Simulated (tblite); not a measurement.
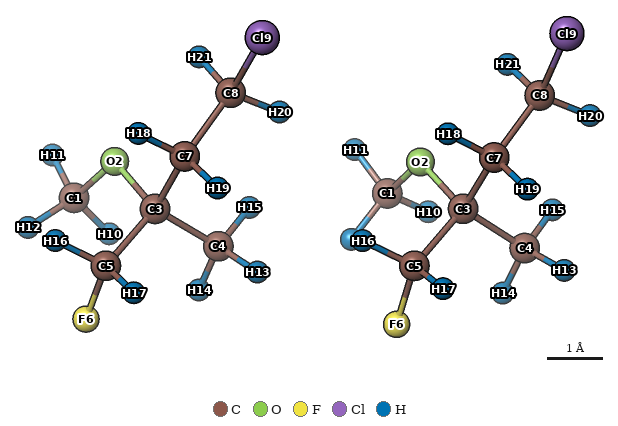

Two geometries of C6H12ClFO, drawn at one scale. One is the start of a relaxation, the other its converged end. The picture is a ball-and-stick view, seen from a free direction.

Theory: GFN2-xTB geometry optimisation, gas phase in tblite. 

Q: Which geometry has the lower energy?

A: The right one is the relaxed one. The atom that moves furthest after the best rigid fit is H10 (0.47 Å). By element the largest moves are H 0.47 Å, F 0.16 Å, Cl 0.15 Å, C 0.11 Å, O 0.11 Å. Some distances before and after: C1–O2 1.436 → 1.412 Å, O2–C3 1.441 → 1.420 Å, C5–F6 1.356 → 1.374 Å, C3–C7 1.561 → 1.544 Å. Among the angles between lasting bonds that change: H14–C4–H15 105.9° → 108.8°, C3–C4–H13 112.4° → 109.7°, H10–C1–H12 111.7° → 109.1°. After 92 geometry steps the energy has fallen by 0.099 eV. Cost: 0.58 s on 1 thread of Arm Neoverse V2 (shared host).
